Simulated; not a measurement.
# HfO2 monolayer (2H): following an unstable mode, part 2 of 3

Wanted: the energy along a soft mode of HfO2 monolayer (2H) and the structure at the end.

DFT PBEsol, scalar-relativistic, plane waves, PAW.

So far, highest frequency on the path or at a solved wavevector (cm⁻¹): step 2 (phonons on a q mesh) 695. Also lowest frequency on the path (cm⁻¹): step 2 -173.

### Step 6. Relaxing from the distorted cell

Starting from the lowest point found, all atoms and the cell are let go, so that strain and other modes of the same symmetry can join in.

input.yaml reads:

```yaml
crystal:
  lattice:
    - [3.0837656031, 0.0, 0.0]
    - [-1.5418828015, 2.6706193516, 0.0]
    - [0.0, 0.0, 28.7]
  atoms:
    - { symbol: Hf, position: [0.3333333333, 0.6666666667, 0.3484320557] }
    - { symbol: O, position: [0.621267626, 0.2879342927, 0.3887651227] }
    - { symbol: O, position: [0.7120657073, 0.378732374, 0.3080989888] }
  periodic: [true, true, false]
kpoints:
  mp_grid: { grid: [12, 12, 1] }
hamiltonian:
  xc: pbesol
scf:
  occupations: { method: fixed }
output:
  forces: true
  stress: true
  eigenvalues: true
  write_density: true
  write_potential: true
  elf: true
  volumetric_format: npy
relax:
  adjacent_minimum: "off"
  f_tol: 0.002
  max_steps: 120
  cell: { stress_2d_tol: 0.005 }
```

Launch:

```
$ dft run input.yaml --threads 8 --pin off --max-ram 14336MiB --backend cpu --events-out ev --progress --plain --runs-dir out
```

Numbers of over 12 decimals in the logs are rounded to 6 here.

The program printed:

```text
[...]
Crystal: 3 atoms, lattice volume = 236.361 Å³
Basis set: ecut = 420 eV, 4607 PW (Γ), exchange–correlation on 48×48×384 points (8 copies of the dense FFT grid, shifted against one another)
Bands: 23, of which v1, the nominal top of the filled ones, is band 19 counted from 1 (18 counted from 0)
Symmetry: 2 space group operations
[...]
k-points: 43 of 144 (time reversal used)
[...]
SCF iter   1: F=—  HF=-16722.877918 eV  |F-HF|=—  |Δ(HF+E_count)|=         —  Δρ=7.62e-3  dr2=1.16e-1  ethr=1.77e-3  ⟨swp⟩=7.0  Hψ=5855  notcnv=0  defer=85
[...]
SCF iter   7: F=-16722.856055 eV  HF=-16722.856055 eV  |F-HF|=1.74e-8  |Δ(HF+E_count)|=   1.52e-7  Δρ=5.45e-6  dr2=4.73e-8  ethr=2.63e-10  ⟨swp⟩=26.5  Hψ=14355  notcnv=0
SCF 1 converged in 7 iterations: F = -16722.856055 eV  dr2 = 4.73e-8
[...]
relax step   1: F+E_penalty+E_count = -16722.85605454 eV  Δ(F+E_penalty+E_count) = +0.000e0 eV  max|allowed force component| = 3.226e-1 eV/Å  Δτ_max = 0.0000 Å  P = +1.235 N/m  Ω = 236.361 Å³  fix = [c, alpha, beta]  reactions: c +0.000 N/m; alpha +0.000, beta +0.000 N/m/rad  (7 SCF iters, dr2 threshold 1.00e-7 eV, accepted)
Crystal: 3 atoms, lattice volume = 240.432 Å³
Basis set: ecut = 420 eV, 4651 PW (Γ), exchange–correlation on 48×48×384 points (8 copies of the dense FFT grid, shifted against one another)
[...]
iter 1 solved again at ethr=6.16e-6 eV; its pass at ethr=3.10e-3 eV (dr2=2.34e-3 eV) is discarded
[...]
SCF iter   7: F=-16722.858483 eV  HF=-16722.858483 eV  |F-HF|=3.09e-9  |Δ(HF+E_count)|=   1.36e-8  Δρ=1.66e-6  dr2=2.77e-9  ethr=1.03e-10  ⟨swp⟩=11.5  Hψ=9567  notcnv=0
SCF 2 converged in 7 iterations: F = -16722.858483 eV  dr2 = 2.77e-9
relax step   2: F+E_penalty+E_count = -16722.85848276 eV  Δ(F+E_penalty+E_count) = -2.428e-3 eV  max|allowed force component| = 2.245e-1 eV/Å  Δτ_max = 0.0178 Å  P = -0.531 N/m  Ω = 240.432 Å³  energy of the carried Pulay correction = -2.967e-3 eV  fix = [c, alpha, beta]  reactions: c -0.000 N/m; alpha -0.000, beta -0.000 N/m/rad  (7 SCF iters, dr2 threshold 3.00e-7 eV, accepted)
Crystal: 3 atoms, lattice volume = 239.738 Å³
Basis set: ecut = 420 eV, 4631 PW (Γ), exchange–correlation on 48×48×384 points (8 copies of the dense FFT grid, shifted against one another)
[...]
SCF iter   7: F=-16722.865933 eV  HF=-16722.865933 eV  |F-HF|=1.95e-9  |Δ(HF+E_count)|=   3.31e-9  Δρ=1.15e-6  dr2=1.35e-9  ethr=5.54e-11  ⟨swp⟩=11.4  Hψ=9501  notcnv=0
SCF 3 converged in 7 iterations: F = -16722.865933 eV  dr2 = 1.35e-9
relax step   3: F+E_penalty+E_count = -16722.86593279 eV  Δ(F+E_penalty+E_count) = -7.450e-3 eV  max|allowed force component| = 1.468e-1 eV/Å  Δτ_max = 0.0129 Å  P = -0.187 N/m  Ω = 239.738 Å³  energy of the carried Pulay correction = -2.464e-3 eV  fix = [c, alpha, beta]  reactions: c -0.000 N/m; alpha -0.000, beta -0.000 N/m/rad  (7 SCF iters, dr2 threshold 3.00e-7 eV, accepted)
[... from here on, the SCF cycles and remarks between the steps are left out ...]
relax step   4: F+E_penalty+E_count = -16722.88052899 eV  Δ(F+E_penalty+E_count) = -1.460e-2 eV  max|allowed force component| = 2.921e-1 eV/Å  Δτ_max = 0.0746 Å  P = +1.590 N/m  Ω = 240.116 Å³  energy of the carried Pulay correction = -2.738e-3 eV  fix = [c, alpha, beta]  reactions: c +0.000 N/m; alpha +0.000, beta +0.000 N/m/rad  (9 SCF iters, dr2 threshold 3.00e-7 eV, accepted)
relax step   5: F+E_penalty+E_count = -16722.89946533 eV  Δ(F+E_penalty+E_count) = -1.894e-2 eV  max|allowed force component| = 2.171e-1 eV/Å  Δτ_max = 0.1159 Å  P = +2.265 N/m  Ω = 244.774 Å³  energy of the carried Pulay correction = -6.075e-3 eV  fix = [c, alpha, beta]  reactions: c +0.000 N/m; alpha +0.000, beta +0.000 N/m/rad  (10 SCF iters, dr2 threshold 3.00e-7 eV, accepted)
relax step   6: F+E_penalty+E_count = -16722.95371562 eV  Δ(F+E_penalty+E_count) = -5.425e-2 eV  max|allowed force component| = 5.065e-1 eV/Å  Δτ_max = 0.1937 Å  P = +1.409 N/m  Ω = 257.420 Å³  energy of the carried Pulay correction = -1.482e-2 eV  fix = [c, alpha, beta]  reactions: c +0.000 N/m; alpha +0.000, beta +0.000 N/m/rad  (10 SCF iters, dr2 threshold 3.00e-7 eV, accepted)
relax step   7: F+E_penalty+E_count = -16723.01946883 eV  Δ(F+E_penalty+E_count) = -6.575e-2 eV  max|allowed force component| = 9.636e-1 eV/Å  Δτ_max = 0.1996 Å  P = +0.382 N/m  Ω = 269.485 Å³  energy of the carried Pulay correction = -2.275e-2 eV  fix = [c, alpha, beta]  reactions: c -0.000 N/m; alpha -0.000, beta -0.000 N/m/rad  (9 SCF iters, dr2 threshold 3.00e-7 eV, accepted)
relax step   8: F+E_penalty+E_count = -16723.03000055 eV  Δ(F+E_penalty+E_count) = -1.053e-2 eV  max|allowed force component| = 5.265e-1 eV/Å  Δτ_max = 0.1808 Å  P = -2.913 N/m  Ω = 282.228 Å³  energy of the carried Pulay correction = -3.074e-2 eV  fix = [c, alpha, beta]  reactions: c -0.000 N/m; alpha -0.000, beta -0.000 N/m/rad  (8 SCF iters, dr2 threshold 3.00e-7 eV, accepted)
relax step   9: F+E_penalty+E_count = -16723.11003269 eV  Δ(F+E_penalty+E_count) = -8.003e-2 eV  max|allowed force component| = 1.631e-1 eV/Å  Δτ_max = 0.1283 Å  P = +1.056 N/m  Ω = 278.647 Å³  energy of the carried Pulay correction = -2.853e-2 eV  fix = [c, alpha, beta]  reactions: c +0.000 N/m; alpha +0.000, beta +0.000 N/m/rad  (9 SCF iters, dr2 threshold 3.00e-7 eV, accepted)
relax step  10: F+E_penalty+E_count = -16723.11217043 eV  Δ(F+E_penalty+E_count) = -2.138e-3 eV  max|allowed force component| = 1.619e-2 eV/Å  Δτ_max = 0.0030 Å  P = -0.016 N/m  Ω = 280.428 Å³  energy of the carried Pulay correction = -2.963e-2 eV  fix = [c, alpha, beta]  reactions: c +0.000 N/m; alpha +0.000, beta +0.000 N/m/rad  (6 SCF iters, dr2 threshold 3.00e-7 eV, accepted)
relax step  11: F+E_penalty+E_count = -16723.11222067 eV  Δ(F+E_penalty+E_count) = -5.024e-5 eV  max|allowed force component| = 1.034e-3 eV/Å  Δτ_max = 0.0011 Å  P = -0.001 N/m  Ω = 280.421 Å³  energy of the carried Pulay correction = -2.963e-2 eV  fix = [c, alpha, beta]  reactions: c +0.000 N/m; alpha +0.000, beta +0.000 N/m/rad  (6 SCF iters, dr2 threshold 1.64e-8 eV, accepted)
relax step  12: F+E_penalty+E_count = -16723.11223907 eV  Δ(F+E_penalty+E_count) = -1.841e-5 eV  max|allowed force component| = 1.099e-4 eV/Å  Δτ_max = 0.0001 Å  P = -0.000 N/m  Ω = 280.392 Å³  energy of the carried Pulay correction = -2.961e-2 eV  fix = [c, alpha, beta]  reactions: c +0.000 N/m; alpha +0.000, beta +0.000 N/m/rad  (6 SCF iters, dr2 threshold 1.00e-10 eV, accepted)
[...]
relax step  30: F+E_penalty+E_count = -16723.49003443 eV  Δ(F+E_penalty+E_count) = -3.164e-4 eV  max|allowed force component| = 6.304e-4 eV/Å  Δτ_max = 0.0014 Å  P = -0.043 N/m  Ω = 333.190 Å³  energy of the carried Pulay correction = -3.949e-3 eV  fix = [c, alpha, beta]  reactions: c -0.000 N/m; alpha -0.000, beta -0.000 N/m/rad  (6 SCF iters, dr2 threshold 2.33e-8 eV, accepted)
relax step  31: F+E_penalty+E_count = -16723.49024617 eV  Δ(F+E_penalty+E_count) = -2.117e-4 eV  max|allowed force component| = 3.204e-3 eV/Å  Δτ_max = 0.0009 Å  P = +0.009 N/m  Ω = 332.861 Å³  energy of the carried Pulay correction = -3.760e-3 eV  fix = [c, alpha, beta]  reactions: c +0.000 N/m; alpha +0.000, beta +0.000 N/m/rad  (6 SCF iters, dr2 threshold 5.30e-9 eV, accepted)
relax step  32: F+E_penalty+E_count = -16723.49024236 eV  Δ(F+E_penalty+E_count) = +3.807e-6 eV  max|allowed force component| = 1.557e-4 eV/Å  Δτ_max = 0.0002 Å  P = -0.000 N/m  Ω = 332.869 Å³  energy of the carried Pulay correction = -3.766e-3 eV  fix = [c, alpha, beta]  reactions: c +0.000 N/m; alpha -0.000, beta -0.000 N/m/rad  (5 SCF iters, dr2 threshold 6.42e-10 eV, accepted)
relax step  33: F+E_penalty+E_count = -16723.49990003 eV  Δ(F+E_penalty+E_count) = -9.658e-3 eV  max|allowed force component| = 8.709e-4 eV/Å  Δτ_max = 0.0000 Å  P = +0.102 N/m  Ω = 332.869 Å³  fix = [c, alpha, beta]  reactions: c +0.000 N/m; alpha +0.000, beta +0.000 N/m/rad  stress off target by 2.81e-1 N/m on what of the cell is left free  SCF on the basis re-selected at this cell (its energy is not comparable with the rows above)  (8 SCF iters)
relax step  34: F+E_penalty+E_count = -16723.50147371 eV  Δ(F+E_penalty+E_count) = -1.574e-3 eV  max|allowed force component| = 2.963e-2 eV/Å  Δτ_max = 0.0052 Å  P = +0.086 N/m  Ω = 334.058 Å³  energy of the carried Pulay correction = -5.866e-4 eV  fix = [c, alpha, beta]  reactions: c +0.000 N/m; alpha +0.000, beta +0.000 N/m/rad  (8 SCF iters, dr2 threshold 1.30e-7 eV, accepted)
relax step  35: F+E_penalty+E_count = -16723.50152857 eV  Δ(F+E_penalty+E_count) = -5.486e-5 eV  max|allowed force component| = 4.197e-3 eV/Å  Δτ_max = 0.0021 Å  P = -0.012 N/m  Ω = 334.060 Å³  energy of the carried Pulay correction = -5.876e-4 eV  fix = [c, alpha, beta]  reactions: c -0.000 N/m; alpha -0.000, beta -0.000 N/m/rad  (5 SCF iters, dr2 threshold 5.49e-8 eV, accepted)
relax step  36: F+E_penalty+E_count = -16723.50152717 eV  Δ(F+E_penalty+E_count) = +1.395e-6 eV  max|allowed force component| = 7.348e-5 eV/Å  Δτ_max = 0.0003 Å  P = -0.000 N/m  Ω = 334.065 Å³  energy of the carried Pulay correction = -5.901e-4 eV  fix = [c, alpha, beta]  reactions: c +0.000 N/m; alpha +0.000, beta +0.000 N/m/rad  (4 SCF iters, dr2 threshold 1.10e-9 eV, accepted)
relax step  37: F+E_penalty+E_count = -16723.50267205 eV  Δ(F+E_penalty+E_count) = -1.145e-3 eV  max|allowed force component| = 2.383e-4 eV/Å  Δτ_max = 0.0000 Å  P = +0.011 N/m  Ω = 334.065 Å³  fix = [c, alpha, beta]  reactions: c -0.000 N/m; alpha -0.000, beta -0.000 N/m/rad  stress off target by 5.86e-2 N/m on what of the cell is left free  SCF on the basis re-selected at this cell (its energy is not comparable with the rows above)  (9 SCF iters)
relax step  38: F+E_penalty+E_count = -16723.50273350 eV  Δ(F+E_penalty+E_count) = -6.145e-5 eV  max|allowed force component| = 6.227e-4 eV/Å  Δτ_max = 0.0005 Å  P = -0.006 N/m  Ω = 334.233 Å³  energy of the carried Pulay correction = -8.024e-5 eV  fix = [c, alpha, beta]  reactions: c -0.000 N/m; alpha -0.000, beta -0.000 N/m/rad  (8 SCF iters, dr2 threshold 5.66e-9 eV, accepted)
relax step  39: F+E_penalty+E_count = -16723.50275470 eV  Δ(F+E_penalty+E_count) = -2.120e-5 eV  max|allowed force component| = 7.683e-5 eV/Å  Δτ_max = 0.0002 Å  P = -0.002 N/m  Ω = 334.190 Å³  energy of the carried Pulay correction = -5.950e-5 eV  fix = [c, alpha, beta]  reactions: c -0.000 N/m; alpha -0.000, beta -0.000 N/m/rad  (6 SCF iters, dr2 threshold 5.35e-11 eV, accepted)
relax step  40: F+E_penalty+E_count = -16723.50282406 eV  Δ(F+E_penalty+E_count) = -6.936e-5 eV  max|allowed force component| = 7.670e-5 eV/Å  Δτ_max = 0.0000 Å  P = -0.001 N/m  Ω = 334.190 Å³  fix = [c, alpha, beta]  reactions: c -0.000 N/m; alpha -0.000, beta -0.000 N/m/rad  stress off target by 1.31e-2 N/m on what of the cell is left free  SCF on the basis re-selected at this cell (its energy is not comparable with the rows above)  (7 SCF iters)
relax step  41: F+E_penalty+E_count = -16723.50284327 eV  Δ(F+E_penalty+E_count) = -1.921e-5 eV  max|allowed force component| = 1.385e-5 eV/Å  Δτ_max = 0.0001 Å  P = +0.002 N/m  Ω = 334.165 Å³  energy of the carried Pulay correction = +1.210e-5 eV  fix = [c, alpha, beta]  reactions: c -0.000 N/m; alpha +0.000, beta +0.000 N/m/rad  (7 SCF iters, dr2 threshold 2.83e-10 eV, accepted)
relax step  42: F+E_penalty+E_count = -16723.50283641 eV  Δ(F+E_penalty+E_count) = +6.863e-6 eV  max|allowed force component| = 2.650e-5 eV/Å  Δτ_max = 0.0001 Å  P = +0.000 N/m  Ω = 334.182 Å³  energy of the carried Pulay correction = +3.700e-6 eV  fix = [c, alpha, beta]  reactions: c +0.000 N/m; alpha +0.000, beta +0.000 N/m/rad  (6 SCF iters, dr2 threshold 8.22e-11 eV, accepted)
[...]
SCF iter   7: F=-16723.502837 eV  HF=-16723.502837 eV  |F-HF|=9.46e-11  |Δ(HF+E_count)|=   4.64e-8  Δρ=4.93e-9  dr2=5.06e-14  ethr=1.00e-12  ⟨swp⟩=14.3  Hψ=7135  notcnv=0
SCF 43 converged in 7 iterations: F = -16723.502837 eV  dr2 = 5.06e-14
relax step  43: F+E_penalty+E_count = -16723.50283680 eV  Δ(F+E_penalty+E_count) = -3.949e-7 eV  max|allowed force component| = 1.676e-5 eV/Å  Δτ_max = 0.0000 Å  P = +0.000 N/m  Ω = 334.182 Å³  fix = [c, alpha, beta]  reactions: c -0.000 N/m; alpha -0.000, beta -0.000 N/m/rad  stress off target by 2.95e-3 N/m on what of the cell is left free  SCF on the basis re-selected at this cell (its energy is not comparable with the rows above)  (7 SCF iters)
[...]
SCF converged after 7 iterations
Free energy (F): -16723.502837 eV
[...]
Internal energy: -16723.502837 eV  (E = F + TS)
E sigma→0 (E₀):  -16723.502837 eV
Fermi energy:    -7.763299 eV
[...]
--- Forces (eV/Å), atoms counted from 1 ---
  atom   1  Hf     0.00000695    -0.00000401     0.00000000
  atom   2  O     -0.00000230     0.00000417     0.00001676
  atom   3  O     -0.00000476    -0.00000009    -0.00001676
  max |Σ_I F_I| component: 1.19e-7 eV/Å
--- 2D stress c σ (N/m, compression-positive) ---
       -0.001358       0.002485       0.000000
        0.002485       0.001511       0.000000
        0.000000       0.000000      -0.000000
  P = ½ c Tr σ = 0.0001 N/m
--- Band table (eV; the first three rows and the last of 43) ---
  k-point 0: bands = [... 15 lower, -10.0382, -9.9634, -7.7654, -7.7633, -3.0780, -1.3122 (-1.3122°), -0.6761, -0.4589]
  k-point 1: bands = [... 15 lower, -9.9982, -9.6890, -7.8469, -7.8270, -2.9221, -1.2748 (-1.2747°), -0.6552, -0.4840]
  k-point 2: bands = [... 15 lower, -9.9486, -9.3158, -8.0679, -7.9944, -2.5315, -1.1689 (-1.1689°), -0.8168, -0.3701]
  k-point 42: bands = [... 15 lower, -9.4892, -7.9928, -7.8885, -7.8879, -2.9937, -2.9917, -1.9061, 0.2420]
  ° read free of the cell's end (the report's vacuum.weakly_bound_levels)
--- Relaxed structure (36 steps of the walk, 35 accepted, 7 SCFs on fresh bases) ---
  F+E_penalty+E_count = -16723.50283680 eV   max|allowed force component| = 1.676e-5 eV/Å   (the final SCF, on the basis selected at the relaxed cell)
  cell:  # Å, volume = 334.1819 Å³
    - [3.296346, 0.882087, 0]
    - [-0.884263, 3.295762, 0]
    - [0, 0, 28.7]
  atoms:
    - { symbol: Hf, position: [0.388889, 0.611111, 0.348432] }
    - { symbol: O, position: [0.388889, 0.111111, 0.381736] }
    - { symbol: O, position: [0.888889, 0.611111, 0.315129] }
```

Wall time 3.6 min (8 threads of Arm Neoverse V1, shared host); peak memory 0.95 GiB; 27 min of CPU time.

Relaxation path (22 of 43):

| step | energy less that of the first step (eV) | largest force component (eV/Å) | volume (Å³) |
| --- | --- | --- | --- |
| 1 | 0.0000 | 0.3226 | 236.36 |
| 3 | -0.0099 | 0.1468 | 239.74 |
| 5 | -0.0434 | 0.2171 | 244.77 |
| 7 | -0.1634 | 0.9636 | 269.48 |
| 9 | -0.2540 | 0.1631 | 278.65 |
| 11 | -0.2562 | 0.0010 | 280.42 |
| 13* | -0.3760 | 0.0017 | 280.39 |
| 15 | -0.4589 | 0.0246 | 300.09 |
| 17 | -0.4674 | 0.1182 | 305.36 |
| 19 | -0.4682 | 0.0009 | 306.90 |
| 21 | -0.5508 | 0.0008 | 312.62 |
| 23 | -0.5794 | 0.0136 | 324.98 |
| 25 | -0.5790 | 0.0029 | 326.12 |
| 27* | -0.6172 | 0.0013 | 326.08 |
| 29 | -0.6337 | 0.0020 | 333.59 |
| 31 | -0.6342 | 0.0032 | 332.86 |
| 33* | -0.6438 | 0.0009 | 332.87 |
| 35 | -0.6455 | 0.0042 | 334.06 |
| 37* | -0.6466 | 0.0002 | 334.06 |
| 39 | -0.6467 | 0.0001 | 334.19 |
| 41 | -0.6468 | 0.0000 | 334.16 |
| 43* | -0.6468 | 0.0000 | 334.18 |

Relaxation steps marked * repeat the geometry before them on a plane-wave basis chosen anew for their cell, so energy and pressure can jump there. Other such steps can lie between the rows shown. Relaxation step 17 was tried and not accepted.

Forces are held to the 2 operations that the run works with; a distortion that breaks them can't arise in this run.

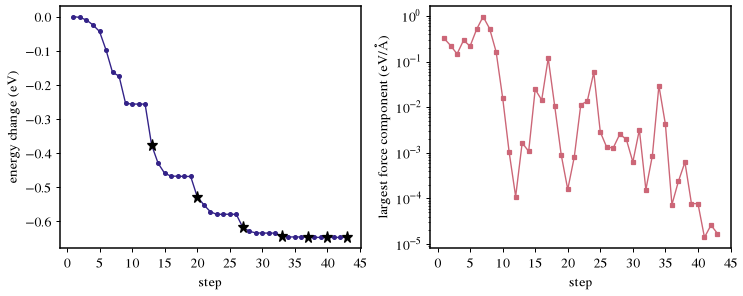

Energy and largest force along the relaxation. Stars mark steps on a basis chosen anew.

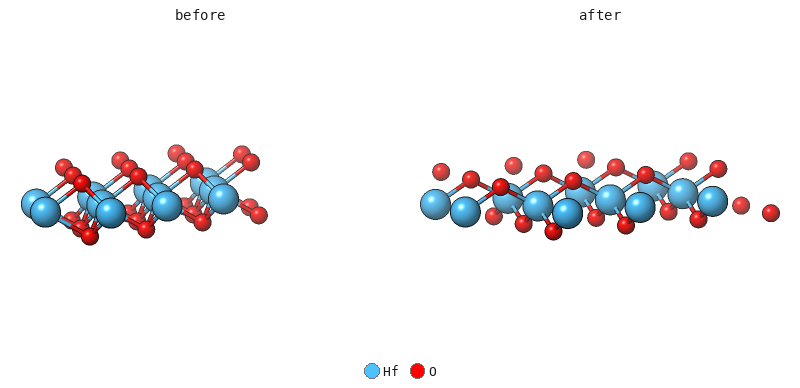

Before and after, at one scale. Bonds to atoms that aren't drawn are left out.

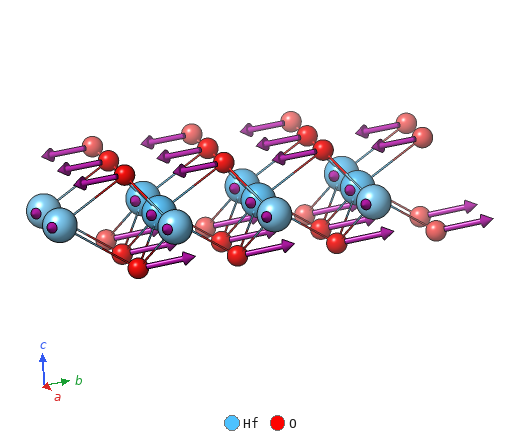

Displacements in the relaxation, exaggerated, measured against the changing cell; the longest in the cell stands for 1.02 Å. 2×3×1 cells are drawn. Some periodic images of atoms are drawn too.

| cell as run | before | after | change |
| --- | --- | --- | --- |
| a (Å) | 3.084 | 3.412 | +10.7 % |
| b (Å) | 3.084 | 3.412 | +10.7 % |
| γ (°) | 120.00 | 90.04 | -25.0 % |

The atoms that moved most (Å, along periodic axes as changes of fractional coordinates times the final cell, across vacuum about the mean position):

| atom | dx | dy | dz | length |
| --- | --- | --- | --- | --- |
| O2 | -0.610 | -0.788 | -0.202 | 1.016 |
| O3 | 0.377 | 0.922 | 0.202 | 1.016 |
| Hf1 | 0.232 | -0.134 | 0.000 | 0.268 |

Final coordinates:

```xyz
3
Lattice="3.2963 0.8821 0.0000 -0.8843 3.2958 0.0000 0.0000 0.0000 28.7000" Properties=species:S:1:pos:R:3
Hf    0.7415    2.3571   10.0000
O     1.1837    0.7092   10.9558
O     2.3897    2.7982    9.0442
```

Numbers from this step:

- gap on the k-mesh: 4.685 eV
- area per atom: 3.881 Å²

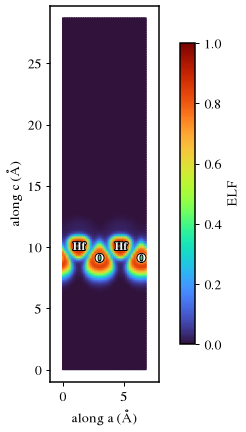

ELF in the ac plane at fractional y = 0.611, with atoms of Hf and O within 0.2 Å of it. It is the smooth field of the valence electrons, not physical close to the nuclei.

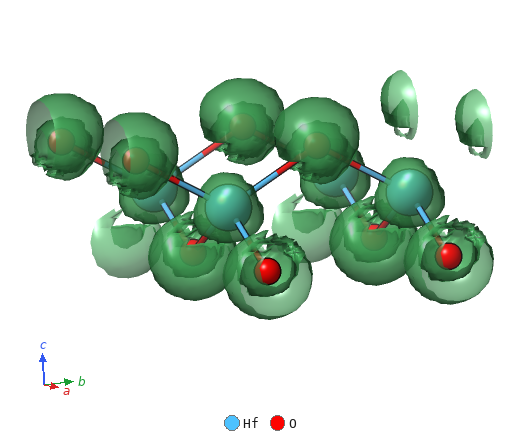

Surface of ELF = 0.79. 2×2×1 cells are drawn.

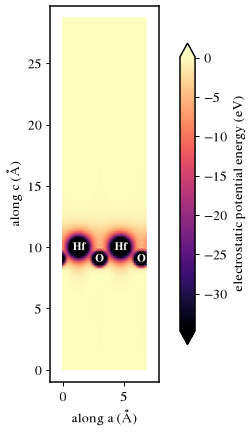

Electrostatic potential energy in the ac plane at fractional y = 0.611, with atoms of Hf and O within 0.2 Å of it. With pseudopotentials it is smooth inside the atoms' cores, unlike the true potential.

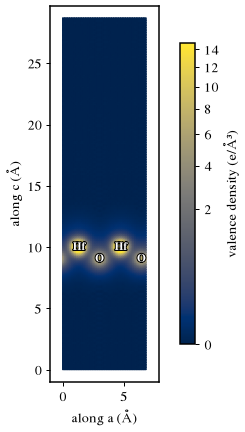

Valence density in the ac plane at fractional y = 0.611, with atoms of Hf and O within 0.2 Å of it. It is the smooth field of the valence electrons, not physical close to the nuclei. The colour scale is stretched toward low values.

The distorted start has space group C2; the relaxation ends in P-4m2.

(Continued in part 3 of 3.)

[Logs are printed without paths, hosts, clocks, repeated set-up lines and the standing remarks that a program may print on its own settings, such as how far it seeks lower states.]

[Hosts, paths, dates, database ids (printed as entryN), source tags and the programs' standing remarks are cut or masked in the printed files.]
